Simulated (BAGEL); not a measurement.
**AlNH4O2 (SMILES [NH2][Al]([OH])[OH]): a chain of runs**

We compute a series of 15 runs (PBE0/6-31G*, RI-MP2/6-31G*) of AlH4NO2. 

The results are computed with BAGEL 1.2.2.

1 further run of the same task is left out (set aside as unsound or not needed).

## 1. The system as given

The species is AlNH4O2 (8 atoms), meant as a singlet with charge 0. SMILES: `[NH2][Al]([OH])[OH]`. One bond was lengthened or shortened from a relaxed shape.

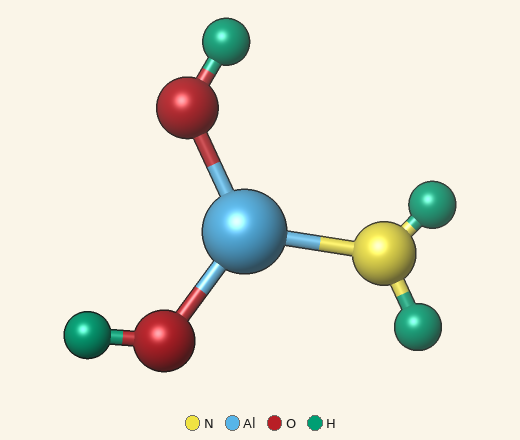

Viewed from a chosen angle; nitrogen yellow, aluminium blue, oxygen red, hydrogen teal.

## 2. The energy at PBE0/6-31G(d) (density fitting with svp-jkfit, spherical functions) (run 1)

input.json

```json
{ "bagel": [

{
  "title": "molecule",
  "basis": "6-31gs.json",
  "df_basis": "svp-jkfit",
  "geometry": [
    { "atom": "N", "xyz": [    -0.69062120,     2.81716024,     0.25283969 ] },
    { "atom": "Al", "xyz": [     0.20756563,    -0.36740622,    -0.07635060 ] },
    { "atom": "O", "xyz": [     3.13191681,    -1.29677353,    -0.99419058 ] },
    { "atom": "O", "xyz": [    -1.98829613,    -2.60068456,     0.56502244 ] },
    { "atom": "H", "xyz": [     0.25095563,     4.10070569,    -0.01700754 ] },
    { "atom": "H", "xyz": [    -2.42765745,     3.36725952,     0.79840362 ] },
    { "atom": "H", "xyz": [     4.48798427,    -0.17748875,    -1.39443458 ] },
    { "atom": "H", "xyz": [    -1.63435043,    -4.36512184,     0.42707243 ] }
  ]
},

{
  "title": "ks",
  "xc_func": "pbe0"
},

{
  "title": "print",
  "file": "orbitals.molden",
  "orbitals": "true"
}

]}
```

The basis set 6-31G* is read from a file made from the Basis Set Exchange's data (not shown).

On the command line:

```console
$ BAGEL_NUM_THREADS=1 BAGEL input.json > input.out
```

Standard output:

```text
* using 1 threads per process

  ===============================================================
  ===============================================================

  *** Geometry ***

  { "atom" : "N", "xyz" : [     -0.690621,      2.817160,      0.252840 ] },
  { "atom" : "Al", "xyz" : [      0.207566,     -0.367406,     -0.076351 ] },
  { "atom" : "O", "xyz" : [      3.131917,     -1.296774,     -0.994191 ] },
  { "atom" : "O", "xyz" : [     -1.988296,     -2.600685,      0.565022 ] },
  { "atom" : "H", "xyz" : [      0.250956,      4.100706,     -0.017008 ] },
  { "atom" : "H", "xyz" : [     -2.427657,      3.367260,      0.798404 ] },
  { "atom" : "H", "xyz" : [      4.487984,     -0.177489,     -1.394435 ] },
  { "atom" : "H", "xyz" : [     -1.634350,     -4.365122,      0.427072 ] },

  Number of auxiliary basis functions:      431

  Since a DF basis is specified, we compute 2- and 3-index integrals:
    o Being stored without compression. Storage requirement is 0.016 GB

  Number of basis functions:       68
  Number of electrons      :       40

    * METHOD: MOLECULE                             0.17

  *** Kohn-Sham DFT ***

    * Removing 14164 points whose weight is below 1.00e-10
    * Grid points: 105084

  === Nuclear Repulsion ===
   162.5872856288

       - DIIS with orbital gradients will be used.

  === KS iteration (pbe0 / 6-31gs.json) ===
      0       -426.74123365          0.13470852           0.26
      1       -389.36579430          0.17054880           0.24
      2       -408.77635542          0.15685900           0.24
      3       -446.85561044          0.09139617           0.24
      4       -449.37809213          0.03472927           0.24
      5       -449.54164464          0.02725252           0.24
      6       -449.76089553          0.00497497           0.24
      7       -449.76763131          0.00242544           0.24
      8       -449.76663749          0.00319414           0.24
      9       -449.76987405          0.00025792           0.24
     10       -449.76989223          0.00003159           0.24
     11       -449.76989253          0.00000846           0.24
     12       -449.76989254          0.00000490           0.24
     13       -449.76989255          0.00000100           0.24
     14       -449.76989255          0.00000019           0.24
     15       -449.76989255          0.00000007           0.24
     16       -449.76989255          0.00000001           0.24
     17       -449.76989255          0.00000000           0.24
    * SCF iteration converged.

    * Permanent dipole moment:
           (   -0.401284,    -0.533880,     0.115010) a.u.

    * METHOD: KS                                   4.86

    * METHOD: PRINT                                0.01

  ===============================================================
```

It took 5.4 s on 1 thread of Arm Neoverse V1, shared host; peak memory 0.35 GiB.

## 3. Bond 5-1 at 1.005 A: a single-point energy at RI-MP2/6-31G(d) (density fitting with svp-jkfit, spherical functions) (run 2)

mp2.json

```json
{ "bagel" : [

{
  "title" : "molecule",
  "basis" : "6-31gs.json",
  "df_basis" : "svp-jkfit",
  "geometry" : [
    { "atom" : "N", "xyz" : [    -0.85680749,     2.59061610,     0.30046834 ] },
    { "atom" : "Al", "xyz" : [     0.04137933,    -0.59395037,    -0.02872195 ] },
    { "atom" : "O", "xyz" : [     2.96573051,    -1.52331768,    -0.94656193 ] },
    { "atom" : "O", "xyz" : [    -2.15448242,    -2.82722870,     0.61265110 ] },
    { "atom" : "H", "xyz" : [     0.25095563,     4.10070569,    -0.01700754 ] },
    { "atom" : "H", "xyz" : [    -2.59384375,     3.14071537,     0.84603228 ] },
    { "atom" : "H", "xyz" : [     4.32179798,    -0.40403289,    -1.34680592 ] },
    { "atom" : "H", "xyz" : [    -1.80053672,    -4.59166599,     0.47470109 ] }
  ]
},

{
  "title" : "hf"
},

{
  "title" : "mp2",
  "ncore" : 8
}

]}
```

The basis set 6-31G* is read from a file made from the Basis Set Exchange's data (not shown).

On the command line:

```console
$ BAGEL_NUM_THREADS=1 BAGEL mp2.json > mp2.out
```

Standard output:

```text
* using 1 threads per process

  ===============================================================
  ===============================================================

  *** Geometry ***

  { "atom" : "N", "xyz" : [     -0.856807,      2.590616,      0.300468 ] },
  { "atom" : "Al", "xyz" : [      0.041379,     -0.593950,     -0.028722 ] },
  { "atom" : "O", "xyz" : [      2.965731,     -1.523318,     -0.946562 ] },
  { "atom" : "O", "xyz" : [     -2.154482,     -2.827229,      0.612651 ] },
  { "atom" : "H", "xyz" : [      0.250956,      4.100706,     -0.017008 ] },
  { "atom" : "H", "xyz" : [     -2.593844,      3.140715,      0.846032 ] },
  { "atom" : "H", "xyz" : [      4.321798,     -0.404033,     -1.346806 ] },
  { "atom" : "H", "xyz" : [     -1.800537,     -4.591666,      0.474701 ] },

  Number of auxiliary basis functions:      431

  Since a DF basis is specified, we compute 2- and 3-index integrals:
    o Being stored without compression. Storage requirement is 0.016 GB

  Number of basis functions:       68
  Number of electrons      :       40

    * METHOD: MOLECULE                             0.17

  *** RHF ***

  === Nuclear Repulsion ===
   161.6986704711

      * DIIS with orbital gradients will be used.

  === RHF iteration (6-31gs.json) ===
      0       -448.12095322          0.03516535           0.04
      1       -448.38795813          0.02157818           0.04
      2       -448.53836048          0.00155425           0.04
      3       -448.53934065          0.00055208           0.04
      4       -448.53945761          0.00013474           0.04
      5       -448.53946684          0.00002998           0.04
      6       -448.53946772          0.00000994           0.04
      7       -448.53946782          0.00000187           0.04
      8       -448.53946782          0.00000052           0.04
      9       -448.53946782          0.00000024           0.04
     10       -448.53946782          0.00000006           0.04
     11       -448.53946782          0.00000002           0.04
     12       -448.53946782          0.00000001           0.04
    * SCF iteration converged.

    * Permanent dipole moment:
           (   -0.466756,    -0.592313,     0.134269) a.u.

    * METHOD: HF                                   0.58

  *** RHF ***

  === Nuclear Repulsion ===
   161.6986704711

      * DIIS with orbital gradients will be used.

  === RHF iteration (6-31gs.json) ===
      0       -448.53946782          0.00000000           0.04
    * SCF iteration converged.

    * Permanent dipole moment:
           (   -0.466756,    -0.592313,     0.134269) a.u.

  === DF-MP2 calculation ===

    * freezing 8 orbitals
    * 3-index integral transformation done
    * assembly done

      MP2 correlation energy:   -0.5744418842      0.02

      MP2 total energy:       -449.1139097046

    * METHOD: MP2                                  0.11

  ===============================================================
```

It took 0.99 s on 1 thread of Arm Neoverse V1, shared host; peak memory 0.15 GiB.

Runs 3 to 13 aren't shown in full; the table further down has their settings and results.

## 4. Bond 5-1 at 2.815 A: a single-point energy at RI-MP2/6-31G(d) (density fitting with svp-jkfit, spherical functions) (run 14)

input.json

```json
{ "bagel" : [

{
  "title" : "molecule",
  "basis" : "6-31gs.json",
  "df_basis" : "svp-jkfit",
  "angstrom" : false,
  "geometry" : [
    { "atom" : "N", "xyz" : [    -2.85071800,    -0.12745258,     0.87190641 ] },
    { "atom" : "Al", "xyz" : [    -1.95253117,    -3.31201904,     0.54271611 ] },
    { "atom" : "O", "xyz" : [     0.97182001,    -4.24138635,    -0.37512386 ] },
    { "atom" : "O", "xyz" : [    -4.14839293,    -5.54529738,     1.18408916 ] },
    { "atom" : "H", "xyz" : [     0.25095563,     4.10070569,    -0.01700754 ] },
    { "atom" : "H", "xyz" : [    -4.58775425,     0.42264670,     1.41747034 ] },
    { "atom" : "H", "xyz" : [     2.32788747,    -3.12210157,    -0.77536786 ] },
    { "atom" : "H", "xyz" : [    -3.79444723,    -7.30973466,     1.04613915 ] }
  ]
},

{ "title" : "hf" },

{ "title" : "mp2", "ncore" : 8 }

]}
```

The basis set 6-31G* is read from a file made from the Basis Set Exchange's data (not shown).

On the command line:

```console
$ BAGEL_NUM_THREADS=1 BAGEL input.json > input.out
```

Standard output:

```text
* using 1 threads per process

  ===============================================================
  ===============================================================

  *** Geometry ***

  { "atom" : "N", "xyz" : [     -2.850718,     -0.127453,      0.871906 ] },
  { "atom" : "Al", "xyz" : [     -1.952531,     -3.312019,      0.542716 ] },
  { "atom" : "O", "xyz" : [      0.971820,     -4.241386,     -0.375124 ] },
  { "atom" : "O", "xyz" : [     -4.148393,     -5.545297,      1.184089 ] },
  { "atom" : "H", "xyz" : [      0.250956,      4.100706,     -0.017008 ] },
  { "atom" : "H", "xyz" : [     -4.587754,      0.422647,      1.417470 ] },
  { "atom" : "H", "xyz" : [      2.327887,     -3.122102,     -0.775368 ] },
  { "atom" : "H", "xyz" : [     -3.794447,     -7.309735,      1.046139 ] },

  Number of auxiliary basis functions:      431

  Since a DF basis is specified, we compute 2- and 3-index integrals:
    o Being stored without compression. Storage requirement is 0.016 GB

  Number of basis functions:       68
  Number of electrons      :       40

    * METHOD: MOLECULE                             0.17

  *** RHF ***

  === Nuclear Repulsion ===
   157.3724582185

      * DIIS with orbital gradients will be used.

  === RHF iteration (6-31gs.json) ===
      0       -447.53463810          0.03871997           0.04
      1       -447.35533311          0.03940965           0.04
      2       -447.99224171          0.01513248           0.04
      3       -447.90022945          0.01741607           0.04
      4       -448.01675373          0.01306033           0.04
      5       -448.10114260          0.01116227           0.04
      6       -448.17068230          0.00599586           0.04
      7       -448.19494065          0.00318837           0.04
      8       -448.20108270          0.00175722           0.04
      9       -448.20670586          0.00096632           0.04
     10       -448.20875068          0.00109605           0.04
     11       -448.20968120          0.00083698           0.04
     12       -448.21456442          0.00237870           0.04
     13       -448.21678182          0.00139153           0.04
     14       -448.21758413          0.00059202           0.04
     15       -448.21799168          0.00261908           0.04
     16       -448.22075655          0.00200672           0.04
     17       -448.22383908          0.00047607           0.04
     18       -448.22298317          0.00201325           0.04
     19       -448.22370991          0.00170285           0.04
     20       -448.22588747          0.00012732           0.04
     21       -448.22592682          0.00021245           0.04
     22       -448.22597441          0.00009986           0.04
     23       -448.22598897          0.00001653           0.04
     24       -448.22598913          0.00000499           0.04
     25       -448.22598933          0.00000687           0.04
     26       -448.22598935          0.00000169           0.04
     27       -448.22598935          0.00000032           0.04
     28       -448.22598935          0.00000014           0.04
     29       -448.22598935          0.00000005           0.04
     30       -448.22598935          0.00000002           0.04
     31       -448.22598935          0.00000001           0.04
     32       -448.22598935          0.00000001           0.04
    * SCF iteration converged.

    * Permanent dipole moment:
           (   -0.195246,    -0.264608,     0.055747) a.u.

    * METHOD: HF                                   1.34

  *** RHF ***

  === Nuclear Repulsion ===
   157.3724582185

      * DIIS with orbital gradients will be used.

  === RHF iteration (6-31gs.json) ===
      0       -448.22598935          0.00000001           0.04
    * SCF iteration converged.

    * Permanent dipole moment:
           (   -0.195244,    -0.264606,     0.055747) a.u.

  === DF-MP2 calculation ===

    * freezing 8 orbitals
    * 3-index integral transformation done
    * assembly done

      MP2 correlation energy:   -0.6477287689      0.02

      MP2 total energy:       -448.8737181217

    * METHOD: MP2                                  0.11

  ===============================================================
```

It took 1.8 s on 1 thread of Arm Neoverse V1, shared host; peak memory 0.15 GiB.

(Part 1 of 2 ends here.)
